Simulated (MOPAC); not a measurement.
# CdN2H4 (SMILES [NH2][Cd][NH2]) at MNDOD

Aim: the vertical ionisation energy of CdN2H4 at MNDOD, from 2 runs. 

The results are computed with MOPAC 23.2.5.

8 further runs of the same task are left out: 8 set aside as unsound or not needed.

**1. The structure to begin with**

CdN2H4 has 7 atoms, charge 0, and is taken as a singlet. As SMILES, `[NH2][Cd][NH2]`. Geometry: optimised at MNDOD.

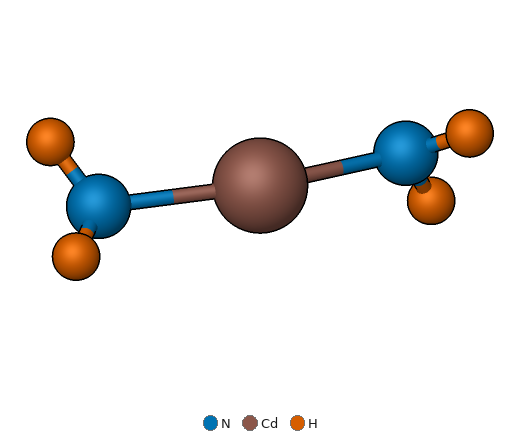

Viewed from a chosen angle; nitrogen blue, cadmium brown, hydrogen orange.

**2. Vibrational wavenumbers at MNDOD**

Input file job.mop:

```
MNDOD THERMO(200,600,200) FORCE SINGLET CHARGE=0 THREADS=1 AUX(PRECISION=6)


N     -1.902735 +1     0.183873 +1    -0.728050 +1
Cd     0.015779 +1     0.005281 +1    -0.032181 +1
N      1.677778 +1    -0.323027 +1     1.119797 +1
H     -2.457238 +1    -0.632791 +1    -0.832715 +1
H     -2.096636 +1     0.789334 +1    -1.489814 +1
H      1.859167 +1     0.277145 +1     1.889375 +1
H      2.543306 +1    -0.539948 +1     0.685880 +1
```

Command:

```console
$ mopac job.mop
```

job.out:

```text
MOPAC v23.2.5
MNDOD CALCULATION RESULTS
[...]
           Empirical Formula: H4 N2 Cd  =     7 atoms
      MOLECULAR POINT GROUP   :   C2
[...]
 DIPOLE           X         Y         Z       TOTAL
 POINT-CHG.     0.125    -0.926     0.001     0.935
 HYBRID         0.092    -0.690     0.001     0.696
 SUM            0.217    -1.616     0.002     1.631
          GRADIENT NORM =   0.04813
[...]
          ZERO POINT ENERGY      31.062 KCAL/MOL
[...]
 FREQUENCY            85.85         Cd2 -- N 3         +14.3% (525.4%)      0.6%
[...]
 FREQUENCY            99.77         Cd2 -- H 4         +11.8% (420.0%)      2.0%
[...]
 FREQUENCY          3643.86         N 3 -- H 6         +15.6% ( 54.5%)     97.5%
[...]
 FREQUENCY          3643.91         N 1 -- H 4         +15.2% ( 53.8%)     97.5%
[...]
 FREQUENCY          3679.83         N 3 -- H 7         +15.4% ( 53.6%)     98.3%
[...]
 FREQUENCY          3680.14         N 1 -- H 5         +15.8% ( 54.3%)     98.5%
[...]
   TEMP. (K)   PARTITION FUNCTION   H.O.F.    ENTHALPY  HEAT CAPACITY ENTROPY
                                   KCAL/MOL   CAL/MOLE    CAL/K/MOL  CAL/K/MOL
 298.00  VIB.     0.2863D+02                  2207.6786    12.9276    14.0744
         ROT.     0.1155D+05                   888.3052     2.9809    21.5704
         INT.     0.3306D+06                  3095.9838    15.9085    35.6448
         TRA.     0.1679D+28                  1480.5087     4.9681    40.8121
         TOT.                       51.181    4576.4925    20.8767    76.4569
 200.00  VIB.     0.7998D+01                  1070.8945    10.0781     9.4864
         ROT.     0.6350D+04                   596.1780     2.9809    20.3817
[...]
           FORCE CONSTANT IN CARTESIAN COORDINATES (Millidynes/A)
    ATOM   CHEMICAL       X               Y               Z
   NUMBER   SYMBOL  FORCE CONSTANT  FORCE CONSTANT  FORCE CONSTANT
      1       N        6.584098        5.552424        5.753967
      2      Cd        4.948502        0.381205        0.275609
      3       N        7.663231        4.486383        5.740876
      4       H        2.284626        1.419154        4.803100
      5       H        2.351448        4.664645        1.518818
      6       H        1.770152        1.941840        4.794889
      7       H        3.890573        3.132339        1.511999
[...]
 * JOB ENDED NORMALLY *
[...]
```

Run time: 0.08 s. Hardware: 1 thread of Arm Neoverse N1, shared host.

**3. The doublet cation: the energy at MNDOD**

Input file cdh4n2.mop:

```
MNDOD 1SCF DISP CHARGE=1 UHF AUX(PRECISION=6) T=10M THREADS=1
CdH4N2 energy

N     -1.902735 +1     0.183873 +1    -0.728050 +1
Cd     0.015779 +1     0.005281 +1    -0.032181 +1
N      1.677778 +1    -0.323027 +1     1.119797 +1
H     -2.457238 +1    -0.632791 +1    -0.832715 +1
H     -2.096636 +1     0.789334 +1    -1.489814 +1
H      1.859167 +1     0.277145 +1     1.889375 +1
H      2.543306 +1    -0.539948 +1     0.685880 +1
```

Command:

```console
$ mopac cdh4n2.mop
```

cdh4n2.out:

```text
MOPAC v23.2.5
MNDOD CALCULATION RESULTS

 *  MNDOD      - The MNDOD Hamiltonian to be used
 *  UHF        - UNRESTRICTED HARTREE-FOCK CALCULATION
 *
 *
 *
 *                 CHARGE ON SYSTEM = +1
 *
 *
 *
 *  1SCF       - DO 1 SCF AND THEN STOP
 *  THREADS=1  - MULTI-THREADING NOT USED
 *  AUX        - OUTPUT AUXILIARY INFORMATION
 *  DISP       - PRINT DISPERSION AND HYDROGEN BOND ENERGIES
MNDOD 1SCF DISP CHARGE=1 UHF AUX(PRECISION=6) T=10M THREADS=1
 CdH4N2 energy

   ATOM   CHEMICAL          X               Y               Z
  NUMBER   SYMBOL      (ANGSTROMS)     (ANGSTROMS)     (ANGSTROMS)

     1       N         -1.90273500  *   0.18387300  *  -0.72805000  *
     2      Cd          0.01577900  *   0.00528100  *  -0.03218100  *
     3       N          1.67777800  *  -0.32302700  *   1.11979700  *
     4       H         -2.45723800  *  -0.63279100  *  -0.83271500  *
     5       H         -2.09663600  *   0.78933400  *  -1.48981400  *
     6       H          1.85916700  *   0.27714500  *   1.88937500  *
     7       H          2.54330600  *  -0.53994800  *   0.68588000  *

          CARTESIAN COORDINATES

    NO.       ATOM           X           Y           Z

     1         N         -1.9027      0.1839     -0.7281
     2        Cd          0.0158      0.0053     -0.0322
     3         N          1.6778     -0.3230      1.1198
     4         H         -2.4572     -0.6328     -0.8327
     5         H         -2.0966      0.7893     -1.4898
     6         H          1.8592      0.2771      1.8894
     7         H          2.5433     -0.5399      0.6859

           Empirical Formula: H4 N2 Cd  =     7 atoms

      MOLECULAR POINT GROUP   :   C2

          UHF CALCULATION, NO. OF ALPHA ELECTRONS =    8
                           NO. OF BETA  ELECTRONS =    7

 -------------------------------------------------------------------------------
 MNDOD 1SCF DISP CHARGE=1 UHF AUX(PRECISION=6) T=10M THREADS=1
 CdH4N2 energy

     1SCF WAS SPECIFIED, SO BFGS WAS NOT USED
     SCF FIELD WAS ACHIEVED

                              MNDOD CALCULATION

          FINAL HEAT OF FORMATION =        242.80106 KCAL/MOL =    1015.87962 KJ/MOL

          TOTAL ENERGY            =     -11259.76013 KCAL/MOL = ELECTRONIC ENERGY + CORE-CORE REPULSION
          ENERGY OF ATOMS         =      11502.56119 KCAL/MOL
                              SUM =        242.80106 KCAL/MOL
          DISPERSION ENERGY       =          0.00000 KCAL/MOL
                              SUM =        242.80106 KCAL/MOL = FINAL HEAT OF FORMATION

          TOTAL ENERGY            =       -488.25984 EV
          ELECTRONIC ENERGY       =      -1042.64095 EV
          CORE-CORE REPULSION     =        554.38112 EV
          COSMO AREA              =         95.27 SQUARE ANGSTROMS
          COSMO VOLUME            =         70.82 CUBIC ANGSTROMS

          IONIZATION POTENTIAL    =         13.065332 EV
          ALPHA SOMO LUMO (EV)    =        -17.879 -5.671
          BETA  SOMO LUMO (EV)    =        -13.065 -7.268
          NO. OF ALPHA ELECTRONS  =          8
          NO. OF BETA  ELECTRONS  =          7
          MOLECULAR WEIGHT        =        144.4550         POINT GROUP:  C2

          MOLECULAR DIMENSIONS (Angstroms)

            Atom       Atom       Distance
            H     7    H     5     5.29431
            H     6    H     4     2.24308
            H     5    H     4     1.10898

          SCF CALCULATIONS        =          1

          WALL-CLOCK TIME         =      0.016 SECONDS
          COMPUTATION TIME        =      0.013 SECONDS

   ATOM   CHEMICAL          X               Y               Z
  NUMBER   SYMBOL      (ANGSTROMS)     (ANGSTROMS)     (ANGSTROMS)

     1       N         -1.90273500  *   0.18387300  *  -0.72805000  *
     2      Cd          0.01577900  *   0.00528100  *  -0.03218100  *
     3       N          1.67777800  *  -0.32302700  *   1.11979700  *
     4       H         -2.45723800  *  -0.63279100  *  -0.83271500  *
     5       H         -2.09663600  *   0.78933400  *  -1.48981400  *
     6       H          1.85916700  *   0.27714500  *   1.88937500  *
     7       H          2.54330600  *  -0.53994800  *   0.68588000  *

                             CARTESIAN COORDINATES

   1    N       -1.902735000     0.183873000    -0.728050000
   2   Cd        0.015779000     0.005281000    -0.032181000
   3    N        1.677778000    -0.323027000     1.119797000
   4    H       -2.457238000    -0.632791000    -0.832715000
   5    H       -2.096636000     0.789334000    -1.489814000
   6    H        1.859167000     0.277145000     1.889375000
   7    H        2.543306000    -0.539948000     0.685880000

           Empirical Formula: H4 N2 Cd  =     7 atoms

      MOLECULAR POINT GROUP   :   C2

          ALPHA EIGENVALUES
 -39.28424 -38.39694 -22.99886 -22.88717 -20.14642 -19.94329 -18.03393 -17.87862
  -5.67080  -3.71157  -3.51161  -2.26837  -0.62338  -0.39268   0.38099   0.48745

           BETA EIGENVALUES
 -37.30725 -36.42722 -22.67131 -22.56828 -19.84602 -19.48263 -13.06533  -7.26787
  -5.11821  -3.77584  -3.67842  -1.89163  -0.18618  -0.05862   0.64794   0.74563

              NET ATOMIC CHARGES AND DIPOLE CONTRIBUTIONS

  ATOM NO.   TYPE          CHARGE      No. of ELECS.   s-Pop       p-Pop
    1          N          -0.069703        5.0697     1.60093     3.46878
    2         Cd           0.526780        1.4732     0.91678     0.55644
    3          N          -0.078858        5.0789     1.60098     3.47788
    4          H           0.148615        0.8514     0.85139
    5          H           0.163329        0.8367     0.83667
    6          H           0.147763        0.8522     0.85224
    7          H           0.162074        0.8379     0.83793
 DIPOLE           X         Y         Z       TOTAL
 POINT-CHG.    -0.007     0.067    -0.221     0.231
 HYBRID        -0.526    -0.292     0.809     1.008
 SUM           -0.533    -0.225     0.588     0.825

          ATOMIC ORBITAL ELECTRON POPULATIONS

     Atom    s        px        py        pz
    1  N   1.60093   1.12350   1.10605   1.23923
    2 Cd   0.91678   0.31293   0.05636   0.18715
    3  N   1.60098   1.25989   1.14217   1.07582
    4  H   0.85139
    5  H   0.83667
    6  H   0.85224
    7  H   0.83793

                    (SZ)    =    0.500000
                    (S**2)  =    1.284483

          ATOMIC ORBITAL SPIN POPULATIONS

    Atom   Total    s     px     py     pz
         Atomic
    1  N  0.8763  0.011  0.409  0.176  0.279
    2 Cd -0.5994 -0.506 -0.028  0.001 -0.067
    3  N  0.8572  0.009  0.009  0.535  0.304
    4  H -0.0368 -0.037
    5  H -0.0309 -0.031
    6  H -0.0360 -0.036
    7  H -0.0304 -0.030

 *                    *
 * JOB ENDED NORMALLY *
 *                    *

 TOTAL JOB TIME:             0.02 SECONDS

 == MOPAC DONE ==
```

It took 0.04 s on 1 thread of Arm Neoverse N1, shared host.

**4. Results**

At MNDOD:

| quantity | value |
| --- | --- |
| run 2, MNDOD: heat of formation | 51.2 kcal/mol |
| run 2, MNDOD: lowest harmonic wavenumber | 86 cm⁻¹ |
| run 2, MNDOD: highest harmonic wavenumber | 3680 cm⁻¹ |
| run 2, MNDOD: zero-point energy | 130.0 kJ/mol |
| doublet cation: total energy | -17.94322 Eh |
| doublet cation: HOMO energy (over α and β) | -13.06 eV |
| doublet cation: LUMO energy (over α and β) | -7.27 eV |
| doublet cation: heat of formation | 242.8 kcal/mol |
| doublet cation: ⟨S²⟩ | 1.284 |
| vertical ionisation energy (to the doublet cation) | 8.309 eV |

In words: Removing an electron at fixed nuclei costs 8.31 eV (192 kcal/mol). All 15 modes (run 2, MNDOD) are real, so the shape is a minimum at this level. ⟨S²⟩ (doublet cation) is 1.28 where a pure doublet has 0.75: the reference is spin-contaminated.
